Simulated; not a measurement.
# Stretching the linear Cr chain

Wanted: energy, moment and open channels of the linear Cr chain from 12 % compression to 30 % stretch.

Method: DFT LDA, plane waves, PAW; relaxation of a chain's period, in the first sound run; inputs show where later runs differ.

### Step 1. The starting structure

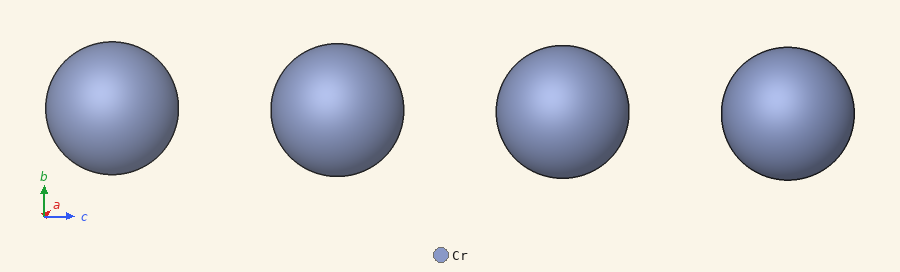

Start, viewed from the side, with the c axis across the page; chromium light blue. 1×1×3 cells are drawn. Some periodic images of atoms are drawn too.

The cell holds 1 atom: 1 Cr. Its edges and angles: a = 7.500 Å, b = 7.500 Å, c = 2.585 Å, α = 90.0°, β = 90.0°, γ = 90.0°. Vacuum lies along a and b. The structure's axis is c.

### Step 2. The relaxed wire

Band widths follow the bond lengths, so the chain is relaxed first. The atoms and the third cell vector are free; the box across stays fixed as vacuum. Moments are seeded so that a magnetic state can form if it lies lower. A Fermi-Dirac smearing is set since the result may be a metal. The pressure printed is a third of the stress's trace over the whole box, vacuum included; only the stress along the axis is relaxed.

Contents of input.yaml:

```yaml
crystal:
  lattice:
    - [7.5, 0.0, 0.0]
    - [0.0, 7.5, 0.0]
    - [0.0, 0.0, 2.5854]
  atoms:
    - { symbol: Cr, position: [0.5, 0.5, 0.0], spin: 5.0 }
magnetization:
  spin_polarized: true
kpoints:
  mp_grid: { grid: [1, 1, 31] }
scf:
  occupations: { method: fermi_dirac, width: 0.05 }
hamiltonian:
  xc: lda
relax:
  cell: { fix: [a, b, alpha, beta, gamma] }
  max_steps: 60
```

Run with:

```bash
$ dft run input.yaml --threads 4 --pin off --max-ram 8192MiB --backend cpu --events-out ev --progress --plain --runs-dir out
```

Numbers of over 12 decimals in the logs are rounded to 6 here.

Output:

```text
Engine: dft, aarch64-unknown-linux-gnu
Pseudopotentials: kind: paw
Pseudopotential: Cr, paw, valence charge 14, recommended cutoff 420 eV (normal), Cr.paw
Functional definition: SPW92
  exchange = slater_x
  correlation = pw_c
Crystal: 1 atoms, lattice volume = 145.429 Å³
Basis set: ecut = 420 eV, 2857 PW (Γ)
Bands: 14, of which v1, the nominal top of the filled ones, is band 7 counted from 1 (6 counted from 0)
Symmetry: 16 space group operations
Space group: P4/mmm (ITA 123), of the structure as read, at distance tolerance 5.3e-5 Å
Magnetic group: BNS 123.339 (UNI 999), of the structure as read, at distance tolerance 5.3e-5 Å
k-points: 16 of 31
Non-local potential: Cr, projectors of the file, l = 0: 3, l = 1: 2, l = 2: 3, l = 3: 1
PAW form: soft (Blöchl's): semilocal exchange-correlation on the pseudo side does not see the compensation charge
PAW frozen core: Cr, regenerated for the run's functional, and the local potential with it (the file was generated under x = pbe(κ = 0.804, μ = 0.219515), c = pbe(β = 0.066725))
PAW one-centre angular grid: Cr, 590 points (default); XC on 64 Gauss nodes
Initial density: superposition of atomic densities (neutral atoms: chi_scale 0, normalization atom)
Starting moments: Σ|m| = 5 μB on 1 of 1 site
Initial wavefunctions: pseudopotential atomic-orbital guess
Functional: x = slater, c = lda
iter 1 solved again at ethr=8.74e-4 eV; its pass at ethr=3.10e-3 eV (dr2=1.22e-1 eV) is discarded
SCF iter   1: F=—  HF=-3318.474832 eV  |F-HF|=—  |Δ(HF+E_count)|=         —  Δρ=8.25e-3 (↑8.25e-3 ↓4.39e-3)  dr2=1.25e-1  dr2_m=2.75e-2  M=5.041 μB ∫|m|=5.041 μB  β_m=0.30  ethr=8.74e-4  ⟨swp⟩=1.0  Hψ=2985  notcnv=0
Mixer restart at iter 1: flushing history
preconditioner: auto → none  [insulator: Δε(μ)=0.125 eV  Ē_g=5.196 eV  σ=0.050 eV  W_gap=0.52  n_scr=12 (ndim 8)  ℏωp=7.5 eV  f_vac=0.637  D(μ)=1.53/eV (n_scr^D=8)  ε∞_Penn≈3.1]
SCF iter   2: F=—  HF=-3318.503160 eV  |F-HF|=—  |Δ(HF+E_count)|=         —  Δρ=6.12e-3 (↑6.12e-3 ↓3.46e-3)  dr2=5.66e-2  dr2_m=1.81e-2  M=5.034 μB ∫|m|=5.035 μB  β_m=0.30  ethr=8.74e-4  ⟨swp⟩=2.1  Hψ=645  notcnv=0
Mixer restart at iter 2: flushing history
preconditioner: auto → LDOS  [metal: Δε(μ)=0.095 eV  Ē_g=5.031 eV  σ=0.050 eV  W_gap=0.42  n_scr=12 (ndim 8)  ℏωp=7.5 eV  f_vac=0.645  D(μ)=1.40/eV (n_scr^D=8)]
spin=Collinear: LDOS preconditioning applied to the charge; magnetization (m = ρ↑ − ρ↓) channel mixes plain (no charge-response kernel on spin).
SCF iter   3: F=—  HF=-3318.506096 eV  |F-HF|=—  |Δ(HF+E_count)|=   2.94e-3  Δρ=3.82e-3 (↑3.82e-3 ↓2.40e-3)  dr2=2.27e-2  dr2_m=7.67e-3  M=5.036 μB ∫|m|=5.037 μB  β_m=0.56  ethr=4.04e-4  ⟨swp⟩=1.6  Hψ=572  notcnv=0
SCF iter   4: F=—  HF=-3318.513626 eV  |F-HF|=—  |Δ(HF+E_count)|=   7.53e-3  Δρ=1.10e-3 (↑1.10e-3 ↓4.50e-4)  dr2=1.16e-3  dr2_m=6.23e-4  M=5.035 μB ∫|m|=5.036 μB  β_m=0.58  ethr=1.62e-4  ⟨swp⟩=2.0  Hψ=805  notcnv=0
SCF iter   5: F=—  HF=-3318.514597 eV  |F-HF|=—  |Δ(HF+E_count)|=   9.71e-4  Δρ=2.35e-4 (↑2.35e-4 ↓1.31e-4)  dr2=5.96e-5  dr2_m=2.79e-5  M=5.036 μB ∫|m|=5.036 μB  β_m=0.76  ethr=8.27e-6  ⟨swp⟩=2.4  Hψ=626  notcnv=0
SCF iter   6: F=—  HF=-3318.514728 eV  |F-HF|=—  |Δ(HF+E_count)|=   1.31e-4  Δρ=3.73e-5 (↑3.73e-5 ↓1.68e-5)  dr2=1.49e-6  dr2_m=6.98e-7  M=5.035 μB ∫|m|=5.036 μB  β_m=0.88  ethr=4.26e-7  ⟨swp⟩=2.2  Hψ=589  notcnv=0
SCF iter   7: F=—  HF=-3318.514729 eV  |F-HF|=—  |Δ(HF+E_count)|=   1.39e-6  Δρ=8.34e-6 (↑8.34e-6 ↓1.95e-6)  dr2=7.96e-8  dr2_m=2.70e-8  M=5.035 μB ∫|m|=5.036 μB  β_m=0.87  ethr=1.06e-8  ⟨swp⟩=2.4  Hψ=640  notcnv=0
SCF iter   8: F=-3318.514729 eV  HF=-3318.514729 eV  |F-HF|=8.26e-9  |Δ(HF+E_count)|=   3.63e-9  Δρ=2.52e-6 (↑2.52e-6 ↓2.82e-7)  dr2=9.69e-9  dr2_m=1.92e-9  M=5.035 μB ∫|m|=5.036 μB  ethr=5.69e-10  ⟨swp⟩=2.1  Hψ=1328  notcnv=0
SCF 1 converged in 8 iterations: F = -3318.514729 eV  dr2 = 9.69e-9
  greatest PAW one-centre occupation: 1.000 electrons in one spin orbital (limit 2), on the Cr atom at site 0 (counted from 0), in its partial waves of l = 0
relax step   1: F+E_penalty+E_count = -3318.51472945 eV  Δ(F+E_penalty+E_count) = +0.000e0 eV  max|allowed force component| = 0.000e0 eV/Å  Δτ_max = 0.0000 Å  P = +0.266 GPa  Ω = 145.429 Å³  fix = [a, b, alpha, beta, gamma]  reactions: a -0.199, b -0.199 GPa  (8 SCF iters, dr2 threshold 1.00e-7 eV, accepted)
Crystal: 1 atoms, lattice volume = 148.356 Å³
Basis set: ecut = 420 eV, 2913 PW (Γ)
Initial density: handed on by an earlier stage of this run
Starting moments: Σ|m| = 5 μB on 1 of 1 site; this step starts from the density that it was given
Initial wavefunctions: those handed on with the density
iter 1 solved again at ethr=4.24e-6 eV; its pass at ethr=3.10e-3 eV (dr2=5.93e-4 eV) is discarded
SCF iter   1: F=—  HF=-3318.529658 eV  |F-HF|=—  |Δ(HF+E_count)|=         —  Δρ=1.33e-3 (↑1.33e-3 ↓8.34e-4)  dr2=5.98e-4  dr2_m=1.51e-3  M=5.044 μB ∫|m|=5.044 μB  β_m=0.65  ethr=4.24e-6  ⟨swp⟩=1.8  Hψ=2875  notcnv=0
preconditioner: auto → LDOS  [metal: Δε(μ)=0.107 eV  Ē_g=4.945 eV  σ=0.050 eV  W_gap=0.48  n_scr=8 (ndim 8)  ℏωp=7.5 eV  f_vac=0.663  D(μ)=1.45/eV (n_scr^D=8)]
spin=Collinear: LDOS preconditioning applied to the charge; magnetization (m = ρ↑ − ρ↓) channel mixes plain (no charge-response kernel on spin).
SCF iter   2: F=—  HF=-3318.529819 eV  |F-HF|=—  |Δ(HF+E_count)|=   1.61e-4  Δρ=3.04e-4 (↑3.04e-4 ↓2.74e-4)  dr2=2.69e-5  dr2_m=1.00e-4  M=5.041 μB ∫|m|=5.041 μB  β_m=0.54  ethr=4.24e-6  ⟨swp⟩=2.4  Hψ=630  notcnv=0
preconditioner: auto → none  [insulator: Δε(μ)=0.115 eV  Ē_g=4.943 eV  σ=0.050 eV  W_gap=0.51  n_scr=12 (ndim 8)  ℏωp=7.5 eV  f_vac=0.662  D(μ)=1.41/eV (n_scr^D=8)  ε∞_Penn≈3.3]
SCF iter   3: F=—  HF=-3318.529901 eV  |F-HF|=—  |Δ(HF+E_count)|=   8.16e-5  Δρ=1.54e-4 (↑1.54e-4 ↓8.72e-5)  dr2=1.74e-5  dr2_m=1.71e-5  M=5.040 μB ∫|m|=5.040 μB  β_m=0.53  ethr=1.92e-7  ⟨swp⟩=2.0  Hψ=648  notcnv=0
SCF iter   4: F=—  HF=-3318.529904 eV  |F-HF|=—  |Δ(HF+E_count)|=   3.12e-6  Δρ=4.17e-5 (↑4.17e-5 ↓2.24e-5)  dr2=1.42e-6  dr2_m=9.95e-7  M=5.039 μB ∫|m|=5.040 μB  β_m=0.60  ethr=1.24e-7  ⟨swp⟩=2.5  Hψ=671  notcnv=0
SCF iter   5: F=—  HF=-3318.529906 eV  |F-HF|=—  |Δ(HF+E_count)|=   2.17e-6  Δρ=1.30e-5 (↑1.30e-5 ↓5.33e-6)  dr2=1.78e-7  dr2_m=8.67e-8  M=5.039 μB ∫|m|=5.040 μB  β_m=0.78  ethr=1.02e-8  ⟨swp⟩=2.2  Hψ=609  notcnv=0
SCF iter   6: F=—  HF=-3318.529906 eV  |F-HF|=—  |Δ(HF+E_count)|=   5.20e-7  Δρ=3.04e-6 (↑3.04e-6 ↓1.16e-6)  dr2=2.30e-8  dr2_m=2.97e-9  M=5.039 μB ∫|m|=5.040 μB  β_m=0.89  ethr=1.27e-9  ⟨swp⟩=2.2  Hψ=611  notcnv=0
[...]
preconditioner: auto → none  [insulator: Δε(μ)=0.118 eV  Ē_g=4.891 eV  σ=0.050 eV  W_gap=0.53  n_scr=12 (ndim 8)  ℏωp=7.4 eV  f_vac=0.661  D(μ)=1.53/eV (n_scr^D=8)  ε∞_Penn≈3.3]
SCF iter   2: F=—  HF=-3318.533519 eV  |F-HF|=—  |Δ(HF+E_count)|=   5.64e-5  Δρ=2.53e-4 (↑2.53e-4 ↓2.41e-4)  dr2=1.31e-4  dr2_m=4.31e-5  M=5.045 μB ∫|m|=5.046 μB  β_m=0.47  ethr=2.38e-6  ⟨swp⟩=2.1  Hψ=695  notcnv=0
SCF iter   3: F=—  HF=-3318.533546 eV  |F-HF|=—  |Δ(HF+E_count)|=   2.67e-5  Δρ=2.24e-4 (↑2.24e-4 ↓1.29e-4)  dr2=2.02e-5  dr2_m=4.07e-5  M=5.045 μB ∫|m|=5.046 μB  β_m=0.47  ethr=9.39e-7  ⟨swp⟩=2.0  Hψ=657  notcnv=0
SCF iter   4: F=—  HF=-3318.533550 eV  |F-HF|=—  |Δ(HF+E_count)|=   3.63e-6  Δρ=2.02e-5 (↑1.77e-5 ↓2.02e-5)  dr2=4.76e-7  dr2_m=3.62e-7  M=5.045 μB ∫|m|=5.045 μB  β_m=0.65  ethr=1.44e-7  ⟨swp⟩=2.2  Hψ=653  notcnv=0
SCF iter   5: F=—  HF=-3318.533552 eV  |F-HF|=—  |Δ(HF+E_count)|=   2.86e-6  Δρ=9.21e-6 (↑9.21e-6 ↓3.56e-6)  dr2=1.45e-7  dr2_m=3.64e-8  M=5.044 μB ∫|m|=5.045 μB  β_m=0.82  ethr=3.40e-9  ⟨swp⟩=2.0  Hψ=580  notcnv=0
SCF iter   6: F=—  HF=-3318.533553 eV  |F-HF|=—  |Δ(HF+E_count)|=   8.98e-7  Δρ=3.70e-6 (↑3.70e-6 ↓5.32e-7)  dr2=2.68e-8  dr2_m=4.27e-9  M=5.044 μB ∫|m|=5.045 μB  β_m=0.91  ethr=1.03e-9  ⟨swp⟩=2.3  Hψ=663  notcnv=0
SCF iter   7: F=-3318.533553 eV  HF=-3318.533553 eV  |F-HF|=1.87e-8  |Δ(HF+E_count)|=   1.25e-7  Δρ=3.43e-6 (↑3.43e-6 ↓2.17e-7)  dr2=2.19e-8  dr2_m=3.77e-9  M=5.044 μB ∫|m|=5.045 μB  ethr=1.92e-10  ⟨swp⟩=2.0  Hψ=1384  notcnv=0
SCF 3 converged in 7 iterations: F = -3318.533553 eV  dr2 = 2.19e-8
relax step   3: F+E_penalty+E_count = -3318.53355338 eV  Δ(F+E_penalty+E_count) = -3.647e-3 eV  max|allowed force component| = 0.000e0 eV/Å  Δτ_max = 0.0000 Å  P = -0.116 GPa  Ω = 150.497 Å³  energy of the carried Pulay correction = -3.191e-4 eV  fix = [a, b, alpha, beta, gamma]  reactions: a -0.208, b -0.208 GPa  (7 SCF iters, dr2 threshold 1.00e-7 eV, accepted)
[...]
relax step   4: F+E_penalty+E_count = -3318.53361181 eV  Δ(F+E_penalty+E_count) = -5.843e-5 eV  max|allowed force component| = 0.000e0 eV/Å  Δτ_max = 0.0000 Å  P = -0.138 GPa  Ω = 150.839 Å³  energy of the carried Pulay correction = -3.403e-4 eV  fix = [a, b, alpha, beta, gamma]  reactions: a -0.209, b -0.209 GPa  (7 SCF iters, dr2 threshold 1.21e-8 eV, accepted)
Initial wavefunctions: pseudopotential atomic-orbital guess (no wavefunctions were taken with the density)
iter 1 solved again at ethr=8.60e-8 eV; its pass at ethr=3.10e-3 eV (dr2=1.20e-5 eV) is discarded
SCF iter   1: F=—  HF=-3318.533392 eV  |F-HF|=—  |Δ(HF+E_count)|=         —  Δρ=1.17e-4 (↑1.17e-4 ↓4.17e-5)  dr2=3.82e-6  dr2_m=2.39e-6  M=5.045 μB ∫|m|=5.045 μB  β_m=0.65  ethr=8.60e-8  ⟨swp⟩=3.1  Hψ=3625  notcnv=0
preconditioner: auto → none  [insulator: Δε(μ)=0.116 eV  Ē_g=4.887 eV  σ=0.050 eV  W_gap=0.52  n_scr=12 (ndim 8)  ℏωp=7.4 eV  f_vac=0.659  D(μ)=1.51/eV (n_scr^D=8)  ε∞_Penn≈3.3]
SCF iter   2: F=—  HF=-3318.534128 eV  |F-HF|=—  |Δ(HF+E_count)|=   7.36e-4  Δρ=3.94e-5 (↑3.94e-5 ↓1.46e-5)  dr2=3.38e-7  dr2_m=2.56e-7  M=5.045 μB ∫|m|=5.045 μB  β_m=0.55  ethr=2.73e-8  ⟨swp⟩=1.8  Hψ=618  notcnv=0
SCF iter   3: F=—  HF=-3318.534233 eV  |F-HF|=—  |Δ(HF+E_count)|=   1.05e-4  Δρ=1.59e-5 (↑1.59e-5 ↓6.76e-6)  dr2=1.88e-7  dr2_m=3.48e-8  M=5.045 μB ∫|m|=5.045 μB  β_m=0.53  ethr=2.42e-9  ⟨swp⟩=2.1  Hψ=679  notcnv=0
SCF iter   4: F=—  HF=-3318.534244 eV  |F-HF|=—  |Δ(HF+E_count)|=   1.10e-5  Δρ=8.47e-6 (↑8.47e-6 ↓1.95e-6)  dr2=1.09e-7  dr2_m=2.64e-8  M=5.045 μB ∫|m|=5.045 μB  β_m=0.64  ethr=1.35e-9  ⟨swp⟩=2.3  Hψ=626  notcnv=0
SCF iter   5: F=—  HF=-3318.534245 eV  |F-HF|=—  |Δ(HF+E_count)|=   9.46e-7  Δρ=6.86e-6 (↑6.86e-6 ↓9.21e-7)  dr2=6.67e-8  dr2_m=1.70e-8  M=5.045 μB ∫|m|=5.046 μB  β_m=0.82  ethr=7.81e-10  ⟨swp⟩=1.6  Hψ=525  notcnv=0
SCF iter   6: F=—  HF=-3318.534245 eV  |F-HF|=—  |Δ(HF+E_count)|=   3.09e-7  Δρ=2.54e-6 (↑2.54e-6 ↓3.30e-7)  dr2=1.10e-8  dr2_m=2.14e-9  M=5.045 μB ∫|m|=5.046 μB  β_m=0.88  ethr=4.76e-10  ⟨swp⟩=2.3  Hψ=670  notcnv=0
SCF iter   7: F=—  HF=-3318.534245 eV  |F-HF|=—  |Δ(HF+E_count)|=   3.98e-8  Δρ=2.60e-7 (↑2.60e-7 ↓6.48e-8)  dr2=1.11e-10  dr2_m=2.57e-11  M=5.045 μB ∫|m|=5.046 μB  β_m=0.94  ethr=7.82e-11  ⟨swp⟩=2.0  Hψ=644  notcnv=0
SCF iter   8: F=—  HF=-3318.534245 eV  |F-HF|=—  |Δ(HF+E_count)|=  7.85e-10  Δρ=4.55e-8 (↑4.55e-8 ↓4.35e-9)  dr2=3.82e-12  dr2_m=7.75e-13  M=5.045 μB ∫|m|=5.046 μB  β_m=0.97  ethr=1.00e-12  ⟨swp⟩=2.5  Hψ=742  notcnv=0
SCF iter   9: F=-3318.534245 eV  HF=-3318.534245 eV  |F-HF|=4.55e-13  |Δ(HF+E_count)|=  1.36e-12  Δρ=1.67e-8 (↑1.67e-8 ↓2.10e-9)  dr2=4.78e-13  dr2_m=9.32e-14  M=5.045 μB ∫|m|=5.046 μB  ethr=1.00e-12  ⟨swp⟩=3.4  Hψ=1494  notcnv=0
SCF 5 converged in 9 iterations: F = -3318.534245 eV  dr2 = 4.78e-13
relax step   5: F+E_penalty+E_count = -3318.53424530 eV  Δ(F+E_penalty+E_count) = -6.335e-4 eV  max|allowed force component| = 0.000e0 eV/Å  Δτ_max = 0.0000 Å  P = -0.127 GPa  Ω = 150.839 Å³  fix = [a, b, alpha, beta, gamma]  reactions: a -0.204, b -0.204 GPa  stress off target by 2.61e-2 GPa on what of the cell is left free  SCF on the basis re-selected at this cell (its energy is not comparable with the rows above)  (9 SCF iters)
basis re-selected at this cell: Δ(F+E_penalty+E_count) = -6.335e-4 eV, ΔP = +0.010 GPa vs the last step (what re-selecting the basis moved, of the pressure what is left beyond the Pulay correction that the steps carried, after the strain that the cell walked since its last selection, with what the two solves' SCF thresholds leave and, on support functions, any second-order correction that the steps lacked; it is no measure of the basis error at this ecutwfc). This SCF's stress stands 2.61e-2 GPa from its target on what of the cell is left free (relax.cell.stress_tol is 5.00e-2 GPa) and its largest allowed force component is 0.00e0 eV/Å (relax.f_tol is 1.00e-2 eV/Å): [rest of the remark cut]
SCF converged after 9 iterations
Magnetization: 5.0451 μB (9.5225 up, 4.4775 down)
Absolute magnetization: 5.0456 μB (∫|ρ↑−ρ↓|)
Spin contamination: 0.0029 ħ² per cell (⟨S²⟩ above its minimum at these occupations)
Per-site moments (μB) at R_I (Å): [(4.093029, 1.106153)]
Free energy (F): -3318.534245 eV
Harris-Foulkes:  -3318.534245 eV  (|F-HF|=4.55e-13)
Internal energy: -3318.521843 eV  (E = F + TS)
E sigma→0 (E₀):  -3318.528044 eV
Entropy (-TS):   -0.012402 eV (-12.402 meV/atom)
Fermi energy:    -2.240973 eV
--- Per-component energies (eV) ---
  E_band       = -424.703820
  E_kinetic    = 340.486613
  E_local      = -3669.057317  (includes V_loc(G=0)·N_el)
  E_nonlocal   = 94.060875
  E_hartree    = 1616.038890
  E_xc         = -132.559517
  E_vxc        = -170.030503  (∫ρ·V_xc dr)
  E_paw        = -1149.000402  (= ΣΔE_a)
  E_vpaw       = -252.241576  (= ΣTr[D̂ρ^β])
  E_aug_tail   = 0.000351  (compensation charges beyond the density's cutoff)
  E_ewald      = -418.856463
  E_core_change = 0.365125  (= ΣΔE_core)
  E_smearing   = -0.012402  (= −TS)
  E_closure    = 0.000000  (closes the sum)
  Σ components = -3318.534245   (vs F -3318.534245, Δ=0.00e0)
--- Forces (eV/Å), atoms counted from 1 ---
  atom   1  Cr     0.00000000     0.00000000     0.00000000
  max |Σ_I F_I| component: 2.02e-28 eV/Å
--- Stress (GPa, compression-positive) ---
       -0.204018       0.000000       0.000000
        0.000000      -0.204018       0.000000
        0.000000       0.000000       0.026095
  P = ⅓ Tr σ = -0.1273 GPa (-1.273 kbar)
--- Relaxed structure (4 steps of the walk, 4 accepted, 1 SCFs on fresh bases) ---
  F+E_penalty+E_count = -3318.53424530 eV   max|allowed force component| = 0.000e0 eV/Å   (the final SCF, on the basis selected at the relaxed cell)
  cell:  # Å, volume = 150.8390 Å³
    - [7.5, 0.0, 0.0]
    - [0.0, 7.5, 0.0]
    - [0.0, 0.0, 2.681582]
  atoms:
    - { symbol: Cr, position: [0.5, 0.5, 0.0] }
```

It took 6 s on 4 threads of Arm Neoverse V1, shared host; peak memory 0.39 GiB; 19 s of CPU time.

The steps of the relaxation:

| step | energy less that of the first step (eV) | largest force component (eV/Å) | pressure (GPa) | volume (Å³) |
| --- | --- | --- | --- | --- |
| 1 | 0.0000 | 0.0000 | 0.27 | 145.43 |
| 2 | -0.0152 | 0.0000 | 0.03 | 148.36 |
| 3 | -0.0188 | 0.0000 | -0.12 | 150.50 |
| 4 | -0.0189 | 0.0000 | -0.14 | 150.84 |
| 5* | -0.0195 | 0.0000 | -0.13 | 150.84 |

Relaxation steps marked * repeat the geometry before them on a plane-wave basis chosen anew for their cell, so energy and pressure can jump there.

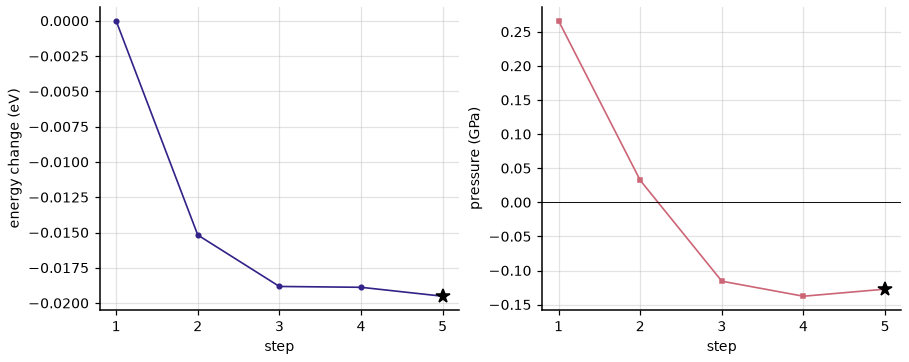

Energy and pressure along the relaxation. Stars mark steps on a basis chosen anew.

| cell as run | before | after | change |
| --- | --- | --- | --- |
| c (Å) | 2.585 | 2.682 | +3.7 % |

Final coordinates:

```xyz
1
Lattice="7.5000 0.0000 0.0000 0.0000 7.5000 0.0000 0.0000 0.0000 2.6816" Properties=species:S:1:pos:R:3
Cr    3.7500    3.7500    0.0000
```

This step gave:

| Item | Value |
| --- | --- |
| energy at zero smearing | -3318.5280 eV |
| total moment | 5.045 μB |
| absolute moment | 5.046 μB |
| cell length along the wire | 2.682 Å |

Site moment by atom:

| atom | site moment (μB) |
| --- | --- |
| Cr1 | 4.09 |

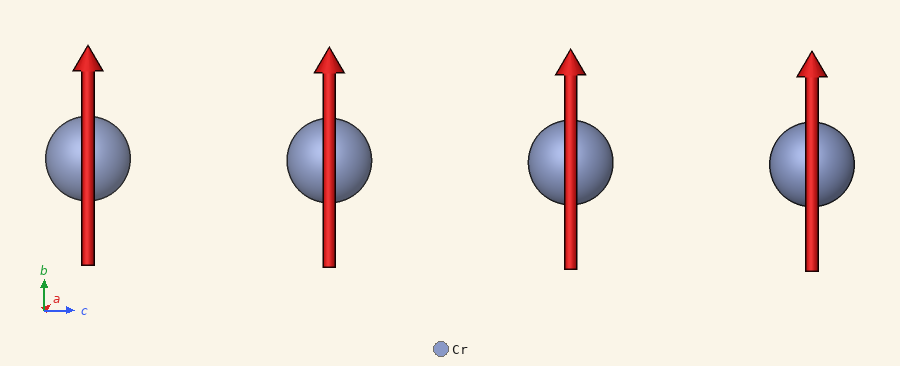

Site moment as arrows, the longest 4.09 μB. Up and down stand for the sign. Arrows give size and sign along the axis of quantisation, drawn up and down the page. 1×1×3 cells are drawn. Some periodic images of atoms are drawn too.

The cell's length comes to 2.682 Å with an absolute moment of 5.05 μB a cell.

[end of part 1 of 3]

[Logs are printed without paths, hosts, clocks, repeated set-up lines and the standing remarks that a program may print on its own settings, such as how far it seeks lower states.]

[Hosts, paths, dates, database ids (printed as entryN), source tags and the programs' standing remarks are cut or masked in the printed files.]
